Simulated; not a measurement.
## WH2BrCl3OF2: molecular dynamics (part 1 of 3)

The run: molecular dynamics of WH2BrCl3OF2. Method and program: RKS PBE/def2-SVP.

It belongs to a series of runs on one base structure; here: dynamics from the highest image of the converged band. Figures and captions count atoms from 1; the log counts them from 0 in places.

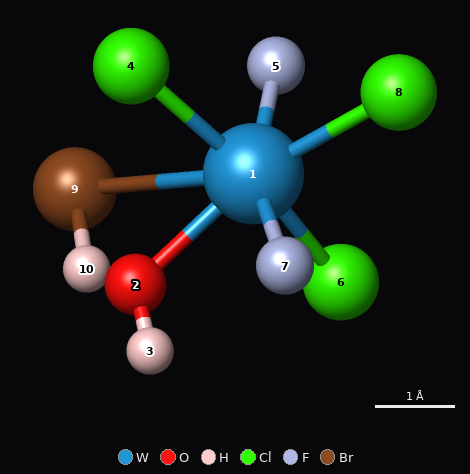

**Figure 1.** The input geometry (ball-and-stick view, seen at a tilt; atoms are numbered from 1 in the order of the input). Sticks mark near contacts. Bond lengths as drawn: Br–H 1.63 Å, Br–W 3.26 Å, Cl–W 2.30 to 2.32 Å, F–W 1.87 to 1.90 Å, H–O 0.98 Å and O–W 2.05 Å.

Input file
```yaml
crystal:
  periodic: [false, false, false]
  atoms:
    - { symbol: W, position_ang: [-0.141628, 0.101734, -0.052849] }
    - { symbol: O, position_ang: [-0.568064, -0.116593, 1.940846] }
    - { symbol: H, position_ang: [-0.796117, -1.017391, 2.254834] }
    - { symbol: Cl, position_ang: [1.883943, 0.900702, 0.685276] }
    - { symbol: F, position_ang: [-0.2854, 1.63843, -1.115089] }
    - { symbol: Cl, position_ang: [-2.397038, -0.192595, -0.453526] }
    - { symbol: F, position_ang: [0.084916, -1.746246, 0.339148] }
    - { symbol: Cl, position_ang: [0.690592, -0.735106, -2.052251] }
    - { symbol: Br, position_ang: [-1.335218, 2.536112, 1.751389] }
    - { symbol: H, position_ang: [-1.076087, 1.01235, 2.261023] }
basis:
  gaussian: { orbitals: def2-SVP }
hamiltonian:
  xc: pbe
md:
  timestep: 0.5
  n_steps: 200
  ensemble: nve
  temperature: 300.0
  initial_velocities: maxwell_boltzmann
  seed: 5105
```

Machine: 4 threads of Intel Xeon (Granite Rapids), 32 GiB of memory available, shared host.

Launched with:
```bash
dft run input.yaml --threads 4 --pin off --max-ram 5120MiB --backend cpu --events-out ev --progress --plain --runs-dir out
```

What the program printed
```
Engine: dft, x86_64-unknown-linux-gnu
Functional definition: PBE
  parameter kappa = 0.804
  parameter beta = 0.06672455060314922
  exchange = pbe_x(kappa = kappa, mu = beta*pi^2/3)
  correlation = pbe_c(beta = beta)
1792 factors; their error is unknown
mean field evaluation 1: about -116890.0945 eV, gradient 7.9e1 eV
mean field evaluation 2: about -116594.2801 eV, gradient 3.2e2 eV
mean field evaluation 4: about -116896.6666 eV, gradient 4.9e1 eV
mean field evaluation 8: about -116902.1995 eV, gradient 1.1e0 eV
mean field evaluation 16: about -116902.0620 eV, gradient 1.7e-2 eV
mean field evaluation 32: about -116892.5288 eV, gradient 2.6e1 eV
mean field -116902.06198810 eV, -4296.0715389989 hartree, gradient 1.6e-5 eV, S^2 0.000000; 2 other end points of the search recorded, 0 dependent functions left out
the calculation of the forces begins
reference -116902.06205878 eV, -4296.0715415965 hartree; 64, 64 occupied and 106, 106 virtual orbitals, 1792 factors
md step     0: t =     0.00 fs  T =   300.0 K  F+E_penalty+E_count = -116902.06198810 eV  E_kin = 0.310224 eV  conserved = -116901.75176410 eV  (71 SCF iters)
these checks for a lower state are left out or cut short: starts, cluster_reference, orbital_swaps, neighbouring_geometries, increment
1792 factors; their error is unknown
mean field -116902.06170170 eV, -4296.0715284739 hartree, gradient 1.6e-5 eV, S^2 0.000000; 0 other end points of the search recorded, 0 dependent functions left out
the calculation of the forces begins
reference -116902.06177237 eV, -4296.0715310713 hartree; 64, 64 occupied and 106, 106 virtual orbitals, 1792 factors
md step     1: t =     0.50 fs  T =   299.7 K  F+E_penalty+E_count = -116902.06170170 eV  E_kin = 0.309940 eV  conserved = -116901.75176172 eV  (34 SCF iters)
[... from here on the SCF iterations and repeated set-up lines of each step are left out, up to the last step ...]
md step     2: t =     1.00 fs  T =   298.5 K  F+E_penalty+E_count = -116902.06042980 eV  E_kin = 0.308672 eV  conserved = -116901.75175739 eV  (35 SCF iters)
md step     3: t =     1.50 fs  T =   296.4 K  F+E_penalty+E_count = -116902.05823653 eV  E_kin = 0.306484 eV  conserved = -116901.75175243 eV  (34 SCF iters)
md step     4: t =     2.00 fs  T =   293.4 K  F+E_penalty+E_count = -116902.05519678 eV  E_kin = 0.303449 eV  conserved = -116901.75174775 eV  (35 SCF iters)
md step     5: t =     2.50 fs  T =   289.8 K  F+E_penalty+E_count = -116902.05137988 eV  E_kin = 0.299635 eV  conserved = -116901.75174465 eV  (35 SCF iters)
md step     6: t =     3.00 fs  T =   285.4 K  F+E_penalty+E_count = -116902.04683808 eV  E_kin = 0.295097 eV  conserved = -116901.75174126 eV  (35 SCF iters)
md step     7: t =     3.50 fs  T =   280.3 K  F+E_penalty+E_count = -116902.04161715 eV  E_kin = 0.289879 eV  conserved = -116901.75173819 eV  (35 SCF iters)
md step     8: t =     4.00 fs  T =   274.7 K  F+E_penalty+E_count = -116902.03576604 eV  E_kin = 0.284032 eV  conserved = -116901.75173358 eV  (35 SCF iters)
md step     9: t =     4.50 fs  T =   268.5 K  F+E_penalty+E_count = -116902.02935734 eV  E_kin = 0.277630 eV  conserved = -116901.75172696 eV  (35 SCF iters)
md step    10: t =     5.00 fs  T =   261.9 K  F+E_penalty+E_count = -116902.02249614 eV  E_kin = 0.270778 eV  conserved = -116901.75171831 eV  (35 SCF iters)
md step    11: t =     5.50 fs  T =   254.9 K  F+E_penalty+E_count = -116902.01531892 eV  E_kin = 0.263610 eV  conserved = -116901.75170847 eV  (35 SCF iters)
md step    12: t =     6.00 fs  T =   247.8 K  F+E_penalty+E_count = -116902.00798038 eV  E_kin = 0.256282 eV  conserved = -116901.75169871 eV  (35 SCF iters)
md step    13: t =     6.50 fs  T =   240.7 K  F+E_penalty+E_count = -116902.00063474 eV  E_kin = 0.248945 eV  conserved = -116901.75168993 eV  (35 SCF iters)
md step    14: t =     7.00 fs  T =   233.8 K  F+E_penalty+E_count = -116901.99341973 eV  E_kin = 0.241737 eV  conserved = -116901.75168261 eV  (34 SCF iters)
md step    15: t =     7.50 fs  T =   227.0 K  F+E_penalty+E_count = -116901.98644962 eV  E_kin = 0.234773 eV  conserved = -116901.75167703 eV  (34 SCF iters)
md step    16: t =     8.00 fs  T =   220.6 K  F+E_penalty+E_count = -116901.97981746 eV  E_kin = 0.228146 eV  conserved = -116901.75167142 eV  (35 SCF iters)
md step    17: t =     8.50 fs  T =   214.6 K  F+E_penalty+E_count = -116901.97361156 eV  E_kin = 0.221947 eV  conserved = -116901.75166497 eV  (35 SCF iters)
md step    18: t =     9.00 fs  T =   209.1 K  F+E_penalty+E_count = -116901.96793159 eV  E_kin = 0.216274 eV  conserved = -116901.75165723 eV  (35 SCF iters)
md step    19: t =     9.50 fs  T =   204.3 K  F+E_penalty+E_count = -116901.96290096 eV  E_kin = 0.211252 eV  conserved = -116901.75164846 eV  (34 SCF iters)
md step    20: t =    10.00 fs  T =   200.2 K  F+E_penalty+E_count = -116901.95866629 eV  E_kin = 0.207028 eV  conserved = -116901.75163854 eV  (34 SCF iters)
md step    21: t =    10.50 fs  T =   197.0 K  F+E_penalty+E_count = -116901.95538676 eV  E_kin = 0.203757 eV  conserved = -116901.75162950 eV  (34 SCF iters)
md step    22: t =    11.00 fs  T =   194.9 K  F+E_penalty+E_count = -116901.95320797 eV  E_kin = 0.201585 eV  conserved = -116901.75162342 eV  (34 SCF iters)
md step    23: t =    11.50 fs  T =   194.0 K  F+E_penalty+E_count = -116901.95223434 eV  E_kin = 0.200613 eV  conserved = -116901.75162169 eV  (33 SCF iters)
md step    24: t =    12.00 fs  T =   194.3 K  F+E_penalty+E_count = -116901.95250744 eV  E_kin = 0.200882 eV  conserved = -116901.75162542 eV  (34 SCF iters)
md step    25: t =    12.50 fs  T =   195.7 K  F+E_penalty+E_count = -116901.95399278 eV  E_kin = 0.202358 eV  conserved = -116901.75163518 eV  (34 SCF iters)
md step    26: t =    13.00 fs  T =   198.2 K  F+E_penalty+E_count = -116901.95657413 eV  E_kin = 0.204923 eV  conserved = -116901.75165162 eV  (34 SCF iters)
md step    27: t =    13.50 fs  T =   201.5 K  F+E_penalty+E_count = -116901.96004732 eV  E_kin = 0.208372 eV  conserved = -116901.75167523 eV  (34 SCF iters)
md step    28: t =    14.00 fs  T =   205.4 K  F+E_penalty+E_count = -116901.96411097 eV  E_kin = 0.212402 eV  conserved = -116901.75170882 eV  (34 SCF iters)
md step    29: t =    14.50 fs  T =   209.5 K  F+E_penalty+E_count = -116901.96834626 eV  E_kin = 0.216594 eV  conserved = -116901.75175267 eV  (34 SCF iters)
md step    30: t =    15.00 fs  T =   213.1 K  F+E_penalty+E_count = -116901.97221253 eV  E_kin = 0.220407 eV  conserved = -116901.75180508 eV  (36 SCF iters)
md step    31: t =    15.50 fs  T =   215.9 K  F+E_penalty+E_count = -116901.97507563 eV  E_kin = 0.223216 eV  conserved = -116901.75185998 eV  (36 SCF iters)
md step    32: t =    16.00 fs  T =   217.0 K  F+E_penalty+E_count = -116901.97630169 eV  E_kin = 0.224396 eV  conserved = -116901.75190539 eV  (38 SCF iters)
md step    33: t =    16.50 fs  T =   216.1 K  F+E_penalty+E_count = -116901.97543045 eV  E_kin = 0.223505 eV  conserved = -116901.75192559 eV  (40 SCF iters)
md step    34: t =    17.00 fs  T =   213.2 K  F+E_penalty+E_count = -116901.97239391 eV  E_kin = 0.220486 eV  conserved = -116901.75190785 eV  (40 SCF iters)
md step    35: t =    17.50 fs  T =   208.7 K  F+E_penalty+E_count = -116901.96767887 eV  E_kin = 0.215826 eV  conserved = -116901.75185291 eV  (40 SCF iters)
md step    36: t =    18.00 fs  T =   203.6 K  F+E_penalty+E_count = -116901.96228463 eV  E_kin = 0.210502 eV  conserved = -116901.75178264 eV  (41 SCF iters)
md step    37: t =    18.50 fs  T =   198.9 K  F+E_penalty+E_count = -116901.95737427 eV  E_kin = 0.205638 eV  conserved = -116901.75173602 eV  (41 SCF iters)
md step    38: t =    19.00 fs  T =   195.3 K  F+E_penalty+E_count = -116901.95369454 eV  E_kin = 0.201945 eV  conserved = -116901.75174918 eV  (234 SCF iters)
md step    39: t =    19.50 fs  T =   192.7 K  F+E_penalty+E_count = -116901.95105827 eV  E_kin = 0.199227 eV  conserved = -116901.75183110 eV  (42 SCF iters)
md step    40: t =    20.00 fs  T =   189.8 K  F+E_penalty+E_count = -116901.94823760 eV  E_kin = 0.196285 eV  conserved = -116901.75195275 eV  (40 SCF iters)
md step    41: t =    20.50 fs  T =   185.0 K  F+E_penalty+E_count = -116901.94340295 eV  E_kin = 0.191340 eV  conserved = -116901.75206263 eV  (40 SCF iters)
md step    42: t =    21.00 fs  T =   176.8 K  F+E_penalty+E_count = -116901.93489077 eV  E_kin = 0.182776 eV  conserved = -116901.75211484 eV  (41 SCF iters)
md step    43: t =    21.50 fs  T =   164.2 K  F+E_penalty+E_count = -116901.92190059 eV  E_kin = 0.169812 eV  conserved = -116901.75208876 eV  (40 SCF iters)
md step    44: t =    22.00 fs  T =   147.8 K  F+E_penalty+E_count = -116901.90482400 eV  E_kin = 0.152832 eV  conserved = -116901.75199176 eV  (42 SCF iters)
md step    45: t =    22.50 fs  T =   128.9 K  F+E_penalty+E_count = -116901.88515184 eV  E_kin = 0.133302 eV  conserved = -116901.75184956 eV  (42 SCF iters)
md step    46: t =    23.00 fs  T =   109.7 K  F+E_penalty+E_count = -116901.86509266 eV  E_kin = 0.113399 eV  conserved = -116901.75169395 eV  (41 SCF iters)
md step    47: t =    23.50 fs  T =    92.4 K  F+E_penalty+E_count = -116901.84708382 eV  E_kin = 0.095530 eV  conserved = -116901.75155384 eV  (39 SCF iters)
md step    48: t =    24.00 fs  T =    79.2 K  F+E_penalty+E_count = -116901.83333268 eV  E_kin = 0.081881 eV  conserved = -116901.75145188 eV  (41 SCF iters)
md step    49: t =    24.50 fs  T =    71.6 K  F+E_penalty+E_count = -116901.82545530 eV  E_kin = 0.074053 eV  conserved = -116901.75140215 eV  (40 SCF iters)
md step    50: t =    25.00 fs  T =    70.4 K  F+E_penalty+E_count = -116901.82424074 eV  E_kin = 0.072829 eV  conserved = -116901.75141156 eV  (39 SCF iters)
md step    51: t =    25.50 fs  T =    75.5 K  F+E_penalty+E_count = -116901.82953928 eV  E_kin = 0.078060 eV  conserved = -116901.75147932 eV  (41 SCF iters)
md step    52: t =    26.00 fs  T =    85.8 K  F+E_penalty+E_count = -116901.84027761 eV  E_kin = 0.088681 eV  conserved = -116901.75159679 eV  (44 SCF iters)
md step    53: t =    26.50 fs  T =    99.5 K  F+E_penalty+E_count = -116901.85460535 eV  E_kin = 0.102859 eV  conserved = -116901.75174652 eV  (43 SCF iters)
md step    54: t =    27.00 fs  T =   114.4 K  F+E_penalty+E_count = -116901.87018209 eV  E_kin = 0.118280 eV  conserved = -116901.75190184 eV  (41 SCF iters)
md step    55: t =    27.50 fs  T =   128.2 K  F+E_penalty+E_count = -116901.88460309 eV  E_kin = 0.132574 eV  conserved = -116901.75202919 eV  (42 SCF iters)
md step    56: t =    28.00 fs  T =   139.1 K  F+E_penalty+E_count = -116901.89592264 eV  E_kin = 0.143828 eV  conserved = -116901.75209511 eV  (42 SCF iters)
md step    57: t =    28.50 fs  T =   146.1 K  F+E_penalty+E_count = -116901.90316077 eV  E_kin = 0.151082 eV  conserved = -116901.75207861 eV  (42 SCF iters)
md step    58: t =    29.00 fs  T =   149.5 K  F+E_penalty+E_count = -116901.90659820 eV  E_kin = 0.154611 eV  conserved = -116901.75198679 eV  (40 SCF iters)
md step    59: t =    29.50 fs  T =   150.6 K  F+E_penalty+E_count = -116901.90764396 eV  E_kin = 0.155783 eV  conserved = -116901.75186078 eV  (42 SCF iters)
md step    60: t =    30.00 fs  T =   151.3 K  F+E_penalty+E_count = -116901.90820481 eV  E_kin = 0.156445 eV  conserved = -116901.75176026 eV  (43 SCF iters)
md step    61: t =    30.50 fs  T =   152.8 K  F+E_penalty+E_count = -116901.90978587 eV  E_kin = 0.158053 eV  conserved = -116901.75173246 eV  (43 SCF iters)
md step    62: t =    31.00 fs  T =   155.7 K  F+E_penalty+E_count = -116901.91278906 eV  E_kin = 0.161006 eV  conserved = -116901.75178282 eV  (44 SCF iters)
md step    63: t =    31.50 fs  T =   159.1 K  F+E_penalty+E_count = -116901.91641734 eV  E_kin = 0.164541 eV  conserved = -116901.75187621 eV  (42 SCF iters)
md step    64: t =    32.00 fs  T =   161.7 K  F+E_penalty+E_count = -116901.91918607 eV  E_kin = 0.167226 eV  conserved = -116901.75196046 eV  (42 SCF iters)
md step    65: t =    32.50 fs  T =   162.2 K  F+E_penalty+E_count = -116901.91967809 eV  E_kin = 0.167677 eV  conserved = -116901.75200080 eV  (42 SCF iters)
md step    66: t =    33.00 fs  T =   159.7 K  F+E_penalty+E_count = -116901.91709139 eV  E_kin = 0.165103 eV  conserved = -116901.75198879 eV  (42 SCF iters)
md step    67: t =    33.50 fs  T =   154.2 K  F+E_penalty+E_count = -116901.91139643 eV  E_kin = 0.159459 eV  conserved = -116901.75193749 eV  (40 SCF iters)
md step    68: t =    34.00 fs  T =   146.3 K  F+E_penalty+E_count = -116901.90317254 eV  E_kin = 0.151305 eV  conserved = -116901.75186781 eV  (40 SCF iters)
md step    69: t =    34.50 fs  T =   136.9 K  F+E_penalty+E_count = -116901.89331669 eV  E_kin = 0.141519 eV  conserved = -116901.75179723 eV  (39 SCF iters)
md step    70: t =    35.00 fs  T =   126.7 K  F+E_penalty+E_count = -116901.88278501 eV  E_kin = 0.131049 eV  conserved = -116901.75173585 eV  (38 SCF iters)
md step    71: t =    35.50 fs  T =   116.8 K  F+E_penalty+E_count = -116901.87243498 eV  E_kin = 0.120748 eV  conserved = -116901.75168734 eV  (36 SCF iters)
md step    72: t =    36.00 fs  T =   107.6 K  F+E_penalty+E_count = -116901.86296405 eV  E_kin = 0.111313 eV  conserved = -116901.75165074 eV  (36 SCF iters)
md step    73: t =    36.50 fs  T =    99.9 K  F+E_penalty+E_count = -116901.85491153 eV  E_kin = 0.103288 eV  conserved = -116901.75162359 eV  (36 SCF iters)
md step    74: t =    37.00 fs  T =    93.9 K  F+E_penalty+E_count = -116901.84868465 eV  E_kin = 0.097081 eV  conserved = -116901.75160403 eV  (36 SCF iters)
md step    75: t =    37.50 fs  T =    89.9 K  F+E_penalty+E_count = -116901.84458233 eV  E_kin = 0.092992 eV  conserved = -116901.75159053 eV  (36 SCF iters)
md step    76: t =    38.00 fs  T =    88.2 K  F+E_penalty+E_count = -116901.84281061 eV  E_kin = 0.091227 eV  conserved = -116901.75158314 eV  (36 SCF iters)
md step    77: t =    38.50 fs  T =    88.9 K  F+E_penalty+E_count = -116901.84348698 eV  E_kin = 0.091906 eV  conserved = -116901.75158098 eV  (36 SCF iters)
md step    78: t =    39.00 fs  T =    91.9 K  F+E_penalty+E_count = -116901.84664741 eV  E_kin = 0.095064 eV  conserved = -116901.75158333 eV  (36 SCF iters)
md step    79: t =    39.50 fs  T =    97.3 K  F+E_penalty+E_count = -116901.85225624 eV  E_kin = 0.100667 eV  conserved = -116901.75158935 eV  (36 SCF iters)
md step    80: t =    40.00 fs  T =   105.0 K  F+E_penalty+E_count = -116901.86021954 eV  E_kin = 0.108621 eV  conserved = -116901.75159857 eV  (36 SCF iters)
md step    81: t =    40.50 fs  T =   114.9 K  F+E_penalty+E_count = -116901.87039386 eV  E_kin = 0.118782 eV  conserved = -116901.75161182 eV  (36 SCF iters)
md step    82: t =    41.00 fs  T =   126.6 K  F+E_penalty+E_count = -116901.88257927 eV  E_kin = 0.130949 eV  conserved = -116901.75163044 eV  (35 SCF iters)
md step    83: t =    41.50 fs  T =   140.1 K  F+E_penalty+E_count = -116901.89649534 eV  E_kin = 0.144838 eV  conserved = -116901.75165775 eV  (34 SCF iters)
md step    84: t =    42.00 fs  T =   154.8 K  F+E_penalty+E_count = -116901.91173751 eV  E_kin = 0.160040 eV  conserved = -116901.75169733 eV  (36 SCF iters)
md step    85: t =    42.50 fs  T =   170.2 K  F+E_penalty+E_count = -116901.92773086 eV  E_kin = 0.175980 eV  conserved = -116901.75175118 eV  (35 SCF iters)
md step    86: t =    43.00 fs  T =   185.6 K  F+E_penalty+E_count = -116901.94370558 eV  E_kin = 0.191887 eV  conserved = -116901.75181844 eV  (35 SCF iters)
md step    87: t =    43.50 fs  T =   200.0 K  F+E_penalty+E_count = -116901.95872296 eV  E_kin = 0.206831 eV  conserved = -116901.75189156 eV  (36 SCF iters)
md step    88: t =    44.00 fs  T =   212.6 K  F+E_penalty+E_count = -116901.97178999 eV  E_kin = 0.219832 eV  conserved = -116901.75195752 eV  (35 SCF iters)
md step    89: t =    44.50 fs  T =   222.5 K  F+E_penalty+E_count = -116901.98206700 eV  E_kin = 0.230070 eV  conserved = -116901.75199701 eV  (36 SCF iters)
md step    90: t =    45.00 fs  T =   229.3 K  F+E_penalty+E_count = -116901.98914430 eV  E_kin = 0.237152 eV  conserved = -116901.75199251 eV  (39 SCF iters)
md step    91: t =    45.50 fs  T =   233.4 K  F+E_penalty+E_count = -116901.99327739 eV  E_kin = 0.241337 eV  conserved = -116901.75194079 eV  (39 SCF iters)
md step    92: t =    46.00 fs  T =   235.5 K  F+E_penalty+E_count = -116901.99541105 eV  E_kin = 0.243550 eV  conserved = -116901.75186142 eV  (39 SCF iters)
md step    93: t =    46.50 fs  T =   237.0 K  F+E_penalty+E_count = -116901.99685994 eV  E_kin = 0.245064 eV  conserved = -116901.75179556 eV  (40 SCF iters)
md step    94: t =    47.00 fs  T =   238.8 K  F+E_penalty+E_count = -116901.99868404 eV  E_kin = 0.246897 eV  conserved = -116901.75178698 eV  (40 SCF iters)
md step    95: t =    47.50 fs  T =   241.0 K  F+E_penalty+E_count = -116902.00105182 eV  E_kin = 0.249199 eV  conserved = -116901.75185250 eV  (41 SCF iters)
md step    96: t =    48.00 fs  T =   242.8 K  F+E_penalty+E_count = -116902.00300349 eV  E_kin = 0.251036 eV  conserved = -116901.75196737 eV  (40 SCF iters)
md step    97: t =    48.50 fs  T =   242.5 K  F+E_penalty+E_count = -116902.00282303 eV  E_kin = 0.250744 eV  conserved = -116901.75207867 eV  (40 SCF iters)
md step    98: t =    49.00 fs  T =   238.6 K  F+E_penalty+E_count = -116901.99883256 eV  E_kin = 0.246699 eV  conserved = -116901.75213385 eV  (41 SCF iters)
md step    99: t =    49.50 fs  T =   230.2 K  F+E_penalty+E_count = -116901.99017764 eV  E_kin = 0.238069 eV  conserved = -116901.75210854 eV  (40 SCF iters)
md step   100: t =    50.00 fs  T =   217.8 K  F+E_penalty+E_count = -116901.97722294 eV  E_kin = 0.225214 eV  conserved = -116901.75200904 eV  (41 SCF iters)
md step   101: t =    50.50 fs  T =   202.7 K  F+E_penalty+E_count = -116901.96147476 eV  E_kin = 0.209611 eV  conserved = -116901.75186367 eV  (41 SCF iters)
md step   102: t =    51.00 fs  T =   187.1 K  F+E_penalty+E_count = -116901.94516493 eV  E_kin = 0.193457 eV  conserved = -116901.75170766 eV  (41 SCF iters)
md step   103: t =    51.50 fs  T =   173.2 K  F+E_penalty+E_count = -116901.93071637 eV  E_kin = 0.179145 eV  conserved = -116901.75157156 eV  (41 SCF iters)
md step   104: t =    52.00 fs  T =   163.2 K  F+E_penalty+E_count = -116901.92026231 eV  E_kin = 0.168786 eV  conserved = -116901.75147653 eV  (40 SCF iters)
```

Timing: the PBE/def2-SVP dynamics run behind this (10 atoms in its input) needed 5.4 min on 4 threads of Intel Xeon 6975P-C (Granite Rapids). The machine was shared with other jobs. The program was a development build.
